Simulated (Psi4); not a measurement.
# A workflow on ZnF2 (SMILES [F][Zn][F])

Aim: a structure relaxation (B3LYP-D4/cc-pVDZ), then the harmonic vibrations, then the energy (MP2/cc-pVTZ), then the vertical excitations (TDA-B3LYP/cc-pVDZ) of ZnF2. 

The calculation is run with Psi4 1.11.

## 1. The structure to begin with

ZnF2 has 3 atoms, charge 0, and is taken as a singlet. As SMILES, `[F][Zn][F]`. Geometry: relaxed at PBE0-D4/def2-TZVP. The run starts from this shape.

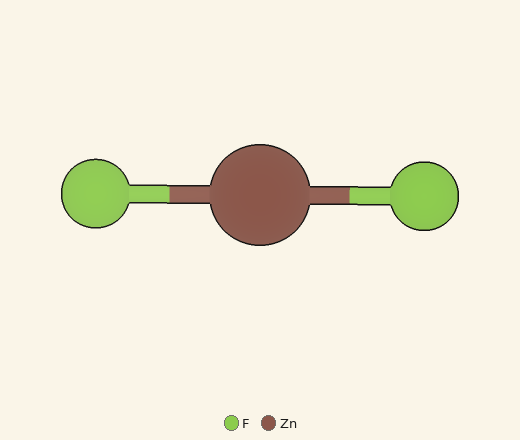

The structure, seen from a chosen angle (fluorine green, zinc brown).

## 2. A structure relaxation at B3LYP-D4/cc-pVDZ (density fitting) (run 1)

File run.py:

```python
import psi4

psi4.set_memory('1600 MB')
psi4.set_num_threads(1)
psi4.set_output_file('output.dat', False)

geom = psi4.geometry("""
F     -1.404900     0.723100    -0.697400
Zn    -0.003700    -0.021800    -0.004500
F      1.397700    -0.766100     0.688700
symmetry c1
""")

psi4.set_options({
    'basis': 'cc-pVDZ',
    'reference': 'rks',
    'geom_maxiter': 60,
})

result, w = psi4.optimize("b3lyp-d4", molecule=geom, return_wfn=True)
print(f'total energy {result:.8f} hartree = {result * 27.211386:.5f} eV')
print(geom.to_string(dtype='xyz', units='Angstrom'))
```

Launch:

```console
python run.py
```

output.dat:

```text
[...]
  Running in c1 symmetry.
[...]
  Nuclear repulsion =  177.402342276259333
[...]
  Multiplicity = 1
[...]
  Nalpha       = 24
  Nbeta        = 24
[...]
    Number of basis functions: 71
[...]
   @DF-RKS iter   1: -1976.84495470628781   -8.04260e-01   5.43378e-02 DIIS/ADIIS
[...]
   @DF-RKS iter  11: -1979.23235353189921   -4.54747e-12   4.22125e-09 DIIS
[...]
  @DF-RKS Final Energy: -1979.23235353189921
   => Energetics <=
    Nuclear Repulsion Energy =            176.8018324783237176
    One-Electron Energy =               -3114.4156321089535595
    Two-Electron Energy =                1032.6734953206459977
    DFT Exchange-Correlation Energy =     -74.2904553844728213
    Empirical Dispersion Energy =          -0.0015938374427524
    VV10 Nonlocal Energy =                  0.0000000000000000
    Total Energy =                      -1979.2323535318992072
[...]
  -Total Gradient:
     Atom            X                  Y                   Z
    ------   -----------------  -----------------  -----------------
       1        0.000003558370     0.000000000690    -0.000007569675
       2       -0.000008112100    -0.000000000005     0.000000012428
       3        0.000003555956    -0.000000000685     0.000007557129
[...]
    Final optimized geometry and variables:
    Molecular point group: c1
    Full point group: C1v
    Geometry (in Angstrom), charge = 0, multiplicity = 1:
    F           -0.000074379775     0.000000000000     1.737467104647
    ZN          -0.000074379775    -0.000000000000    -0.000000003658
    F            0.000324665822     0.000000000000    -1.737467092339
[...]
```

Standard output:

```text
Optimizer: Optimization complete!
total energy -1979.23235353 hartree = -53857.65556 eV
3
0 1 F2Zn
F                    -0.000074379775     0.000000000000     1.737467104647
Zn                   -0.000074379775     0.000000000000     0.000000000000
F                     0.000324665822     0.000000000000    -1.737467092339
```

Wall time 28 s (1 thread of Intel Xeon 6975P-C (Granite Rapids), shared host); peak memory 0.9 GiB.

Steps, from the record of the run:

```
step  energy from the first frame kept (eV)  largest force (eV/Å)
   0                                 0.0000                0.1549
   1                                -0.0008                0.0254
   2                                -0.0008                0.0004
```

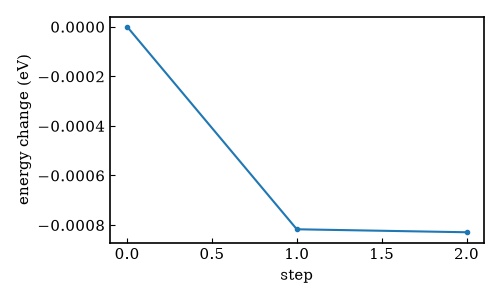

Energy along the run.

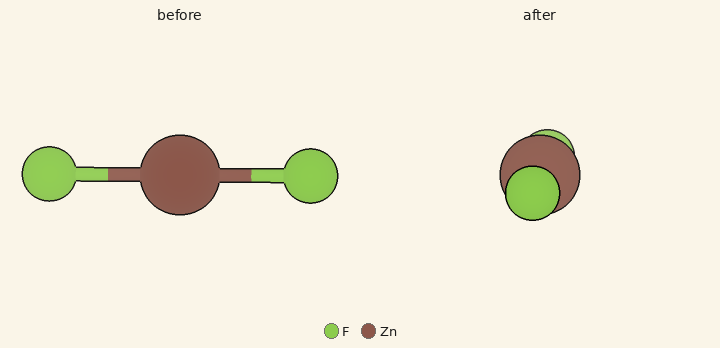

Before and after, at one scale.

After the run. Bond lengths: F1–Zn2 1.737 Å, Zn2–F3 1.737 Å. Angles: F1–Zn2–F3 180.0°.

## 3. Vibrational wavenumbers at B3LYP-D4/cc-pVDZ (density fitting) (run 2)

File job.in:

```
memory 1.6 GB

molecule {
  0 1
  F      0.000000     0.000000    -1.737467
  Zn     0.000000     0.000000     0.000000
  F      0.000000     0.000000     1.737467
}

set {
  basis cc-pVDZ
  reference rks
  t 298.15
  rotational_symmetry_number 2
}

e_tot, wfn = frequency('b3lyp-d4', return_wfn=True)
print_variables()
```

Launch:

```console
psi4 job.in job.out -n 1
```

job.out:

```text
[...]
  Running in d2h symmetry.
[...]
  Nuclear repulsion =  176.801844750970815
[...]
  Multiplicity = 1
[...]
  Nalpha       = 24
  Nbeta        = 24
[...]
    Number of basis functions: 71
[...]
   @DF-RKS iter   1: -1976.84483458489399   -8.16212e-01   1.32386e-01 ADIIS
[...]
  Running in c2h symmetry.
[...]
  Running in c2v symmetry.
[...]
   @DF-RKS iter  12: -1979.23235352488996    4.54747e-13   1.46671e-09 DIIS
[...]
  @DF-RKS Final Energy: -1979.23235352488996
   => Energetics <=
    Nuclear Repulsion Energy =            176.8018367490134324
    One-Electron Energy =               -3114.4156444569844098
    Two-Electron Energy =                1032.6735035753606553
    DFT Exchange-Correlation Energy =     -74.2904555547901708
    Empirical Dispersion Energy =          -0.0015938374895025
    VV10 Nonlocal Energy =                  0.0000000000000000
    Total Energy =                      -1979.2323535248899589
[...]
  -Total Gradient:
     Atom            X                  Y                   Z
    ------   -----------------  -----------------  -----------------
       1       -0.000009662858    -0.000000000000     0.000007599053
       2        0.000022036048     0.000000000000     0.000000000000
       3       -0.000009662858     0.000000000000    -0.000007599053
[...]
  ==> Harmonic Vibrational Analysis <==
[...]
  Freq [cm^-1]                 148.3757            148.3757            607.8331
[...]
  IR activ [km/mol]            33.8135             33.8135              0.0000
[...]
  Freq [cm^-1]                 777.8793
[...]
  IR activ [km/mol]            79.7840
[...]
  Total E_0, Enthalpy at 0 [K]                                                        -1979.22852060 [Eh]
[...]
  Total H, Enthalpy at  298.15 [K]                                                    -1979.22368291 [Eh]
[...]
```

Standard output:

```text
Warning: used thermodynamics relations inappropriate for low-frequency modes: ['148.3757' '148.3757' '607.8331']
```

It took 78 s on 1 thread of Intel Xeon 6975P-C (Granite Rapids), shared host; peak memory 0.93 GiB.

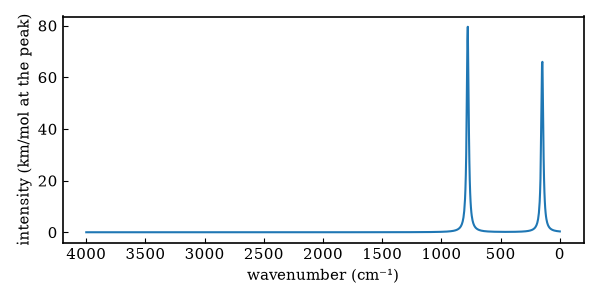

Harmonic infrared spectrum, unscaled, lines broadened by 10 cm⁻¹.

## 4. A single-point energy at MP2/cc-pVTZ (density fitting, density fitting for correlation) (run 3)

File job.inp:

```
memory 1.6 GB

molecule system {
  F      0.913069     0.382458    -1.423973
  Zn    -0.003725    -0.021688    -0.004484
  F     -0.920184    -0.425834     1.415220
  units angstrom
}

set basis cc-pVTZ
set freeze_core true

E, wfn = energy('mp2', return_wfn=True)
print_variables()
```

Launch:

```console
psi4 -n 1 job.inp job.out
```

job.out:

```text
[...]
  Running in c1 symmetry.
[...]
  Nuclear repulsion =  176.801820932045501
[...]
  Multiplicity = 1
[...]
  Nalpha       = 24
  Nbeta        = 24
[...]
    Number of basis functions: 128
[...]
   @DF-RHF iter   1: -1975.08385974939483   -2.68854e+00   2.90458e-02 ADIIS/DIIS
[...]
   @DF-RHF iter  12: -1976.85678801122071   -5.18412e-11   7.35242e-09 DIIS
[...]
  @DF-RHF Final Energy: -1976.85678801122071
   => Energetics <=
    Nuclear Repulsion Energy =            176.8018209320455014
    One-Electron Energy =               -3116.2638796641467707
    Two-Electron Energy =                 962.6052707208807533
    Total Energy =                      -1976.8567880112207149
[...]
 Multipole Moments:
 ------------------------------------------------------------------------------------
     Multipole            Electronic (a.u.)      Nuclear  (a.u.)        Total (a.u.)
 ------------------------------------------------------------------------------------
 L = 1.  Multiply by 2.5417464519 to convert [e a0] to [Debye]
 Dipole X            :         -0.0004934            0.0000376           -0.0004559
 Dipole Y            :          0.0001781           -0.0000136            0.0001645
 Dipole Z            :          0.0000020           -0.0000001            0.0000019
 Magnitude           :                                                    0.0004847
[...]
```

Wall time 11 s (1 thread of Intel Xeon 6975P-C (Granite Rapids), shared host); peak memory 0.76 GiB.

## 5. The vertical excitations at TDA-B3LYP/cc-pVDZ (density fitting, save jk yes) (run 4)

File f2zn.in:

```
memory 1.6 GB

molecule {
  0 1
  F      1.72545034     0.72274087    -2.69091898
  Zn    -0.00703923    -0.04098438    -0.00847353
  F     -1.73889574    -0.80470963     2.67437821
  units bohr
}

set {
  basis cc-pVDZ
  reference rks
  save_jk true
}

from psi4.driver.procrouting.response.scf_response import tdscf_excitations
result, w = energy('b3lyp', return_wfn=True)
states = tdscf_excitations(w, states=4, tda=True)
print_variables()
```

Launch:

```console
psi4 -i f2zn.in -o f2zn.out -n 1
```

f2zn.out:

```text
[...]
  Running in c1 symmetry.
[...]
  Nuclear repulsion =  176.801821055088226
[...]
  Multiplicity = 1
[...]
  Nalpha       = 24
  Nbeta        = 24
[...]
    Number of basis functions: 71
[...]
   @DF-RKS iter   1: -1976.84324063705958   -8.16212e-01   5.43296e-02 ADIIS/DIIS
[...]
   @DF-RKS iter   9: -1979.23075969501770   -3.16682e-08   4.13907e-07 DIIS
[...]
  @DF-RKS Final Energy: -1979.23075969501770
   => Energetics <=
    Nuclear Repulsion Energy =            176.8018210550882259
    One-Electron Energy =               -3114.4159594920388372
    Two-Electron Energy =                1032.6738525697344357
    DFT Exchange-Correlation Energy =     -74.2904738278014207
    Empirical Dispersion Energy =           0.0000000000000000
    VV10 Nonlocal Energy =                  0.0000000000000000
    Total Energy =                      -1979.2307596950176958
[...]
 Multipole Moments:
 ------------------------------------------------------------------------------------
     Multipole            Electronic (a.u.)      Nuclear  (a.u.)        Total (a.u.)
 ------------------------------------------------------------------------------------
 L = 1.  Multiply by 2.5417464519 to convert [e a0] to [Debye]
 Dipole X            :         -0.0003591            0.0000376           -0.0003216
 Dipole Y            :          0.0001296           -0.0000136            0.0001161
 Dipole Z            :          0.0000012           -0.0000001            0.0000011
 Magnitude           :                                                    0.0003419
[...]
                                    Excitation Energy         Total Energy        Oscillator Strength             Rotatory Strength
[...]
Excited State    1 (1 A):   0.22212 au   205.13 nm f = 0.0000
[...]
Excited State    2 (1 A):   0.22212 au   205.13 nm f = 0.0000
[...]
```

Run time: 9.6 s. Hardware: 1 thread of Intel Xeon 6975P-C (Granite Rapids), shared host; peak memory 0.83 GiB.

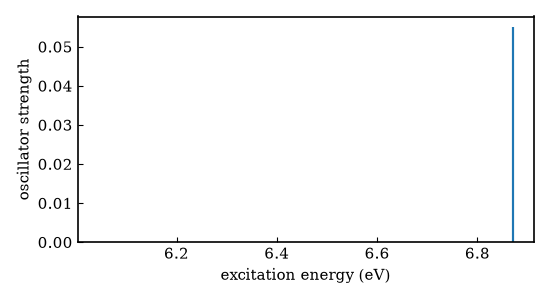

Vertical excitations as sticks.

The roots found:

```
excited state  energy (eV)  strength  label
            1        6.044    0.0000    A 1
            2        6.044    0.0000    A 1
            3        6.870    0.0550    A 1
            4        6.870    0.0550    A 1
```

## 6. Results

```
                                                                          quantity             value
                                  run 1, B3LYP-D4/cc-pVDZ: total energy at the end    -1979.23235 Eh
                                            run 1, B3LYP-D4/cc-pVDZ: dipole moment            0.00 D
                                              run 1, B3LYP-D4/cc-pVDZ: HOMO energy          -9.72 eV
                                              run 1, B3LYP-D4/cc-pVDZ: LUMO energy          -2.20 eV
                                            run 1, B3LYP-D4/cc-pVDZ: HOMO–LUMO gap           7.52 eV
                                        run 1, B3LYP-D4/cc-pVDZ: dispersion energy      -4.18 kJ/mol
                               run 2, B3LYP-D4/cc-pVDZ: lowest harmonic wavenumber          148 cm⁻¹
                              run 2, B3LYP-D4/cc-pVDZ: highest harmonic wavenumber          778 cm⁻¹
                                        run 2, B3LYP-D4/cc-pVDZ: zero-point energy       10.1 kJ/mol
run 2, B3LYP-D4/cc-pVDZ: ideal-gas entropy at 298.15 K (symmetry number 2 as used)  60.8 cal/(mol K)
                                                  run 3, MP2/cc-pVTZ: total energy    -1977.88633 Eh
                           run 3, MP2/cc-pVTZ: HOMO energy (Hartree–Fock orbitals)         -15.57 eV
                           run 3, MP2/cc-pVTZ: LUMO energy (Hartree–Fock orbitals)           0.77 eV
                         run 3, MP2/cc-pVTZ: HOMO–LUMO gap (Hartree–Fock orbitals)          16.34 eV
                  run 3, MP2/cc-pVTZ: correlation energy (11 core orbitals frozen)       -1029.5 mEh
                       run 4, TDA-B3LYP/cc-pVDZ: ground-state or mean-field energy    -1979.23076 Eh
                 run 4, TDA-B3LYP/cc-pVDZ: dipole moment (B3LYP Kohn–Sham density)            0.00 D
                  run 4, TDA-B3LYP/cc-pVDZ: HOMO energy (B3LYP Kohn–Sham orbitals)          -9.72 eV
                  run 4, TDA-B3LYP/cc-pVDZ: LUMO energy (B3LYP Kohn–Sham orbitals)          -2.20 eV
                run 4, TDA-B3LYP/cc-pVDZ: HOMO–LUMO gap (B3LYP Kohn–Sham orbitals)           7.52 eV
                                run 4, TDA-B3LYP/cc-pVDZ: lowest excitation energy           6.04 eV
```

What this shows: The optimisation (run 1, B3LYP-D4/cc-pVDZ) took 3 steps and changed the energy by -0.001 eV. All 4 modes (run 2, B3LYP-D4/cc-pVDZ) are real, so the shape is a minimum at this level. The brightest of the 4 transitions from the ground state lies at 6.87 eV (180 nm, f = 0.110, degenerate roots summed); the lowest, at 6.04 eV, has f = 0.000. The basis has no diffuse functions, so Rydberg states are missing or pushed up, and the true lowest state may lie lower.
